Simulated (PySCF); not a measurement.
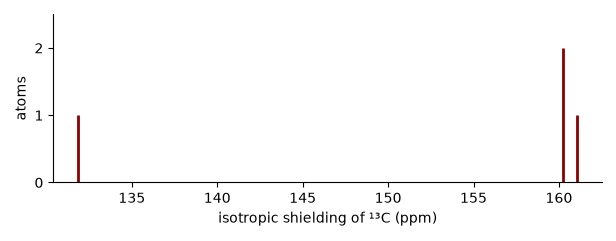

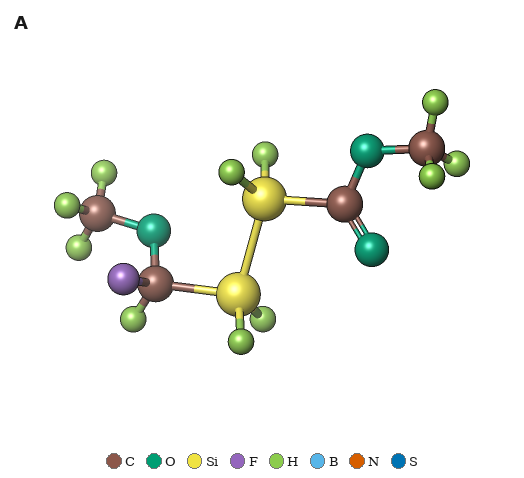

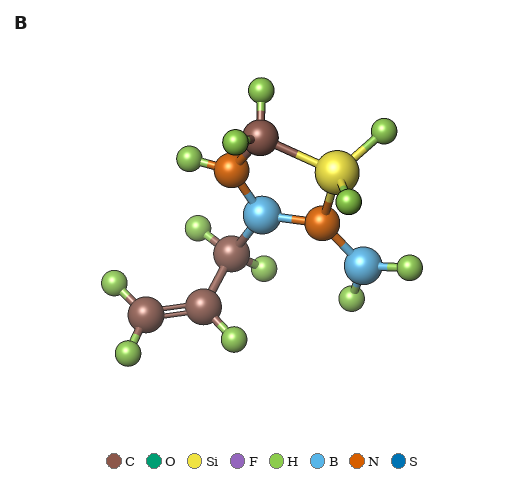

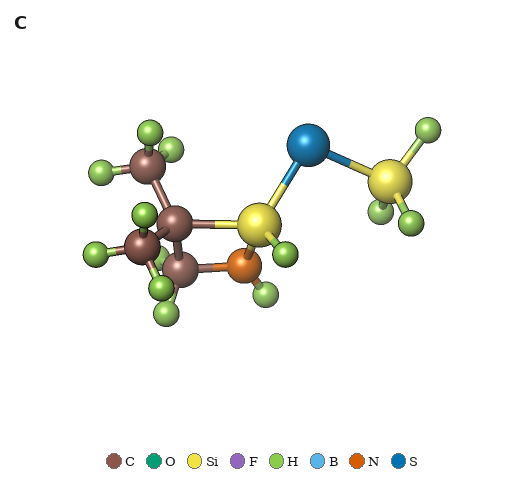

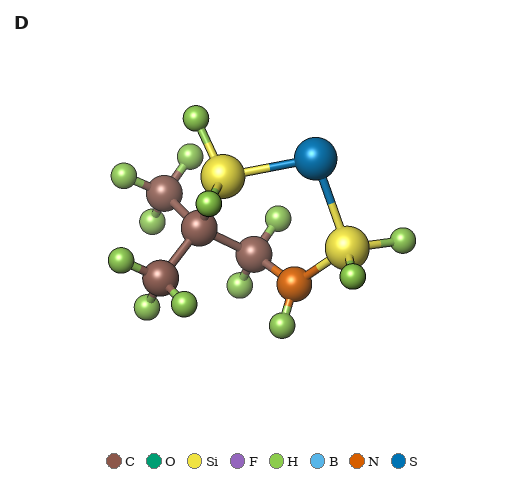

The sticks are computed shieldings of one of the molecules, for one fixed geometry (GFN2-xTB) with near-equal lines merged to their mean. Low shielding means a high chemical shift. Method: GIAO PBE0/pcSseg-1 NMR shielding, non-relativistic, gas phase (PySCF 2.14.0).

### Match the spectrum to a structure.

D, `CC1(C)CN[SiH2]S[SiH2]1`. Its 4 C atoms give lines at 131.9, 160.3 (2 atoms), 161.0 ppm.

The geometry is semi-empirical. Around B, Si such bond lengths and angles can be off by a tenth of an ångström or more and by several degrees, and values that hang on the shape move with them.

Cost: 4 timed runs behind this (PBE0/pcSseg-1 NMR shielding; inputs of 21 atoms) needed 78 s to 1.8 min of wall time each, on one thread of Arm Neoverse N1. The hosts were shared with other jobs.
